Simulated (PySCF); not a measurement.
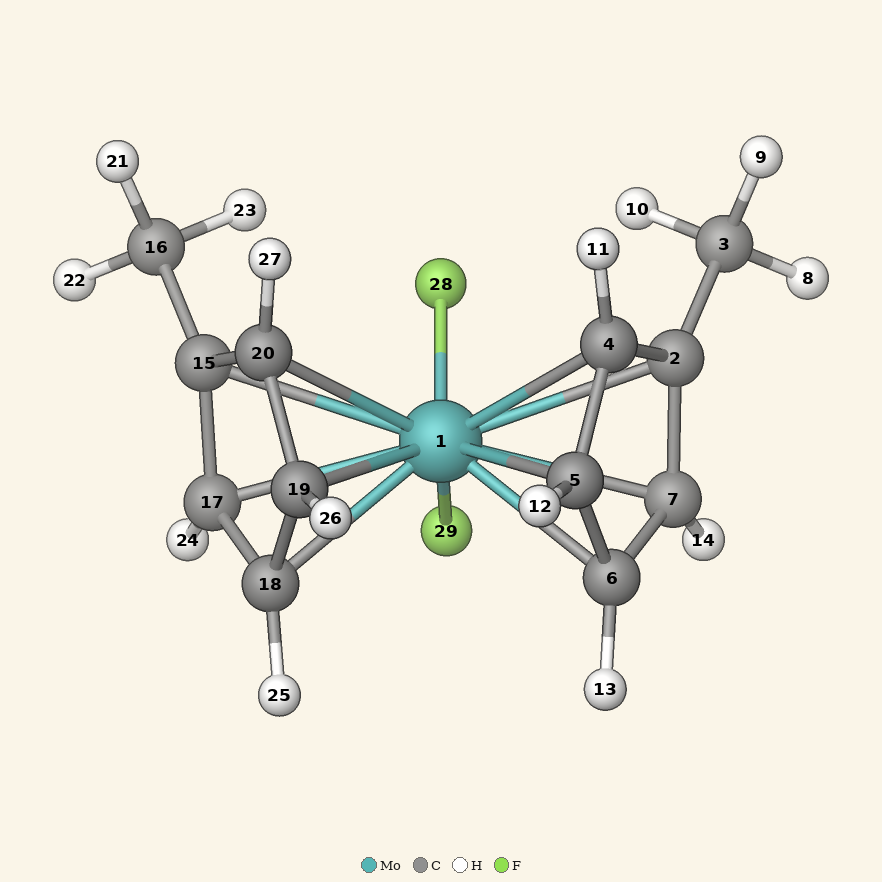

Numbered structure. The species is neutral and a spin singlet. Computed geometry: PBE0-D3(BJ)/def2-SVP optimisation. No frequency run is at hand to confirm it as a minimum.

Estimate the angles Mo1–C19–H26, C2–Mo1–C4, C2–Mo1–C17, C2–Mo1–C18, C2–C7–H14, C4–Mo1–C6, C4–Mo1–C19, C15–Mo1–C19, C15–C16–H22, C18–Mo1–F28, C19–Mo1–C20, C19–C20–H27.

```tsv
angle	degrees
Mo1–C19–H26	125.7
C2–Mo1–C4	35.1
C2–Mo1–C17	169.5
C2–Mo1–C18	153.6
C2–C7–H14	124.5
C4–Mo1–C6	61.9
C4–Mo1–C19	95.4
C15–Mo1–C19	59.3
C15–C16–H22	111.0
C18–Mo1–F28	130.8
C19–Mo1–C20	36.9
C19–C20–H27	126.7
```

The PBE0-D3(BJ)/def2-SVP geometry optimisation behind this (29 atoms in its input) took 17 min of wall time on 2 threads of Intel Xeon 6975P-C, with a peak memory of 2.8 GiB. The host was shared with other jobs, which can slow a run.
